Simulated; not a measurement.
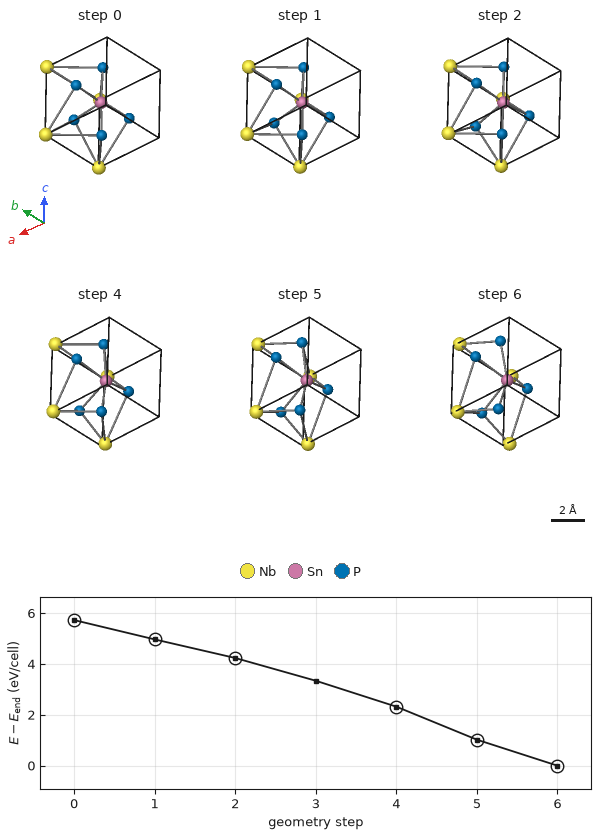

Frames of a relaxation of a crystal of NbSnP3 (built on the cubic perovskite type) (coarse preliminary run), marked on the history of the run. Style: ball-and-stick. Shown: the cell of the calculation, reduced to other axes, from a free direction. Lengths and directions refer to the drawn axes.

Computed with DFT PBE, scalar-relativistic, plane waves, PAW. Set-up: plane-wave cutoff 420 eV; k-point mesh 6 × 6 × 6; occupations gaussian; smearing width 0.1 eV; no spin polarisation; cell and atoms relaxed; force threshold 0.015 eV/Å; at most 120 steps.

> Describe the path.

The run was cut off at its time limit before the relaxation converged, so the last structure is only a point on the way. Over 6 geometry steps the energy falls by 5.729 eV per cell of the calculation. Largest force component: 3.8 eV/Å at the start, 1.5 eV/Å at the end. The pressure goes from −0.59 to 3.67 GPa. The atom that moves furthest relative to the cell is a P atom (1.02 Å along [0 −1 −3]). Largest moves by element: P 1.02 Å, Nb 0.43 Å, Sn 0.18 Å. The drawn cell changes as follows: a 4.887 → 4.509 Å (−7.7 %), b 4.911 → 4.798 Å (−2.3 %), c 4.953 → 4.955 Å (0.0 %), α 91.4° → 92.0°, β 91.2° → 92.3°, γ 90.1° → 90.2°; the volume changes by −9.9 %. Some distances before and after: P–P 3.425 → 2.487 Å, Nb–P 3.300 → 2.373 Å, Nb–P 3.404 → 2.494 Å, Nb–P 3.499 → 2.714 Å. Bond angles that change, for instance: P–Sn–P 169.3° → 121.9°, Sn–P–Sn 169.3° → 121.9°, Sn–P–Sn 174.9° → 139.7°. The space group stays P1 (No. 1). From step 0 to 1: a P atom moves most (0.19 Å), volume −2.5 %, energy −0.760 eV per cell of the calculation. From step 1 to 2: a P atom moves most (0.19 Å), volume −1.6 %, energy −0.732 eV per cell of the calculation. From step 2 to 4: a P atom moves most (0.38 Å), volume −4.6 %, energy −1.915 eV per cell of the calculation. From step 4 to 5: P atoms move most (0.19 Å), volume −1.2 %, energy −1.299 eV per cell of the calculation. From step 5 to 6: the Nb atom moves most (0.19 Å), volume −0.4 %, energy −1.023 eV per cell of the calculation.

```tsv
step	E − E(0), meV/atom	largest force component, eV/Å	pressure, GPa	volume, Å³/atom
0	0.00	3.8444	-0.59	23.764
1	-152.08	1.8251	-0.83	23.181
2	-298.39	2.3126	-0.28	22.809
3	-477.44	2.3249	0.84	22.360
4	-681.39	2.0415	3.20	21.755
5	-941.24	1.9839	3.93	21.493
6	-1145.87	1.4823	3.67	21.407
```

The PBE cell relaxation behind this (5 atoms in its input) was stopped at its time limit after 5.5 min of wall time on one thread of Arm Neoverse V2, with a peak memory of 0.59 GiB. The command was `dft run input.yaml --threads 1 --pin off --max-ram 2560MiB --backend cpu --events-out ev --progress --plain --runs-dir out`. The host was shared with other jobs. The program was a development build.
